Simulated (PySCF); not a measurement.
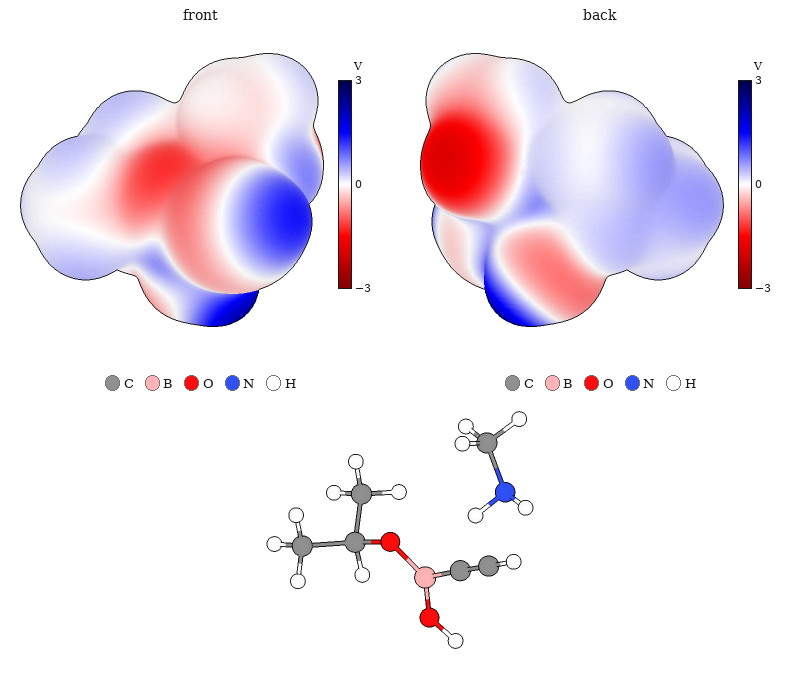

C₆H₁₄BNO₂. The molecular electrostatic potential painted on the density surface at 0.001 e/bohr³, seen from the front and from behind; the colour scale runs from red (negative) to blue (positive). The bare structure is drawn below in the same view.

Geometry: GFN2-xTB; at this geometry the atoms fall into two loosely joined parts.

Level of theory: PBE0/pcSseg-1, SCF density, gas phase, non-relativistic in PySCF.

The calculation's input:

```
{"job": {"kind": "nmr", "xc": "PBE0", "basis": "pcSseg-1"}, "charge": 0, "multiplicity": 1}
C     -2.943450     1.910050    -0.942984
C     -1.823631     1.499145    -1.088996
B     -0.403790     0.947353    -1.312044
O      0.039451     0.575372    -2.551028
N     -1.903021    -1.815800    -0.124093
C     -1.839473    -1.740600     1.329448
O      0.378437     0.839166    -0.227054
C      1.710313     0.347193    -0.254619
C      2.651015     1.463266     0.193474
C      1.800645    -0.857094     0.679608
H     -3.924653     2.265108    -0.811706
H     -0.585385     0.676988    -3.265829
H     -2.689293    -1.269916    -0.462844
H     -1.068445    -1.396907    -0.523744
H     -1.705825    -0.722607     1.720616
H     -1.007013    -2.352380     1.674920
H     -2.761938    -2.157881     1.734961
H      1.961603     0.042685    -1.278982
H      3.672826     1.096653     0.240490
H      2.605379     2.295782    -0.504371
H      2.354731     1.820140     1.177176
H      2.821049    -1.231061     0.704353
H      1.139740    -1.652397     0.340910
H      1.508993    -0.562497     1.685586
```

Run with:

```sh
OMP_NUM_THREADS=1 python probes_run.py task.json out
```

### Which sites attract a positive test charge, and which a negative one?

A positive charge is drawn to the negative regions and a negative charge to the positive ones. The most negative region (about −1.8 V) lies over N5, the most positive (about +2.1 V) over H12. N5 is a likely acceptor of a hydrogen bond.

The PBE0/pcSseg-1 NMR shielding run behind this (24 atoms in its input) took 2.2 min of wall time on one thread of Arm Neoverse N1, with a peak memory of 1 GiB. The host was shared, so the time is rough.
